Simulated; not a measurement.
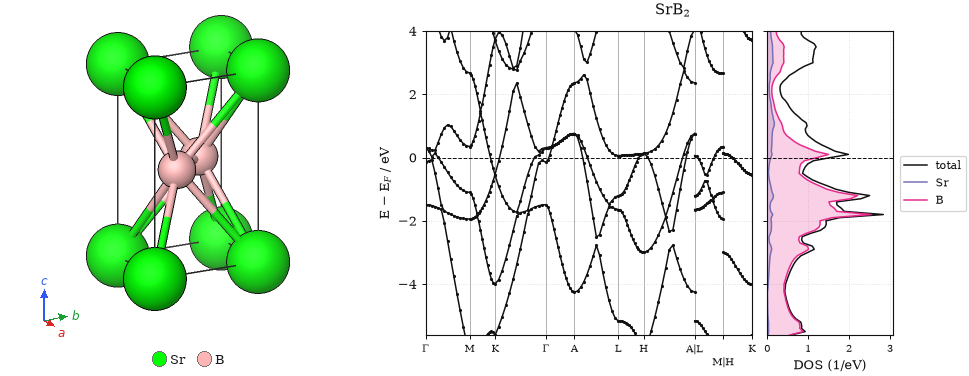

Band structure and density of states, beside the structure. Energies are counted from the Fermi level. The partial curves are projected on Löwdin-orthogonalised atomic shells; they sum to less than the total at higher energies, where shells without a projector contribute.

The material is SrB2, space group P6/mmm (No. 191), 3 atoms in the cell.

Computed with an electronic-structure code: DFT PBE, scalar-relativistic, plane waves, PAW, no spin polarisation, 18×18×10 k mesh, 420 eV cutoff, Gaussian smearing of 0.1 eV.

### Does this material conduct, going by its bands?

A metal: 3 bands cross the Fermi level along this path.

### Which states dominate at the Fermi level?

By projected weight, the states within 0.3 eV of the Fermi level are B almost alone; the projections cover about 85 % of the total there.

### On which lines of the path do bands cross the Fermi level?

Bands cross the Fermi level on every line of the path.

### What is the density of states at the Fermi level?

The density of states at the Fermi level is about 1.5 per eV and cell (mean within 0.25 eV), or 0.49 per atom.

The structure is an invented one, so it need not be a known or stable phase.

Time and hardware: the PBE single point behind this (3 atoms in its input) needed 30 s (wall time) on one thread of Arm Neoverse V1, with a peak memory of 0.4 GiB. Launch command: `dft run input.yaml --threads 1 --pin off --max-ram 2048MiB --backend cpu --events-out ev --progress --plain --runs-dir out`. The host was shared, and the program was a development build.
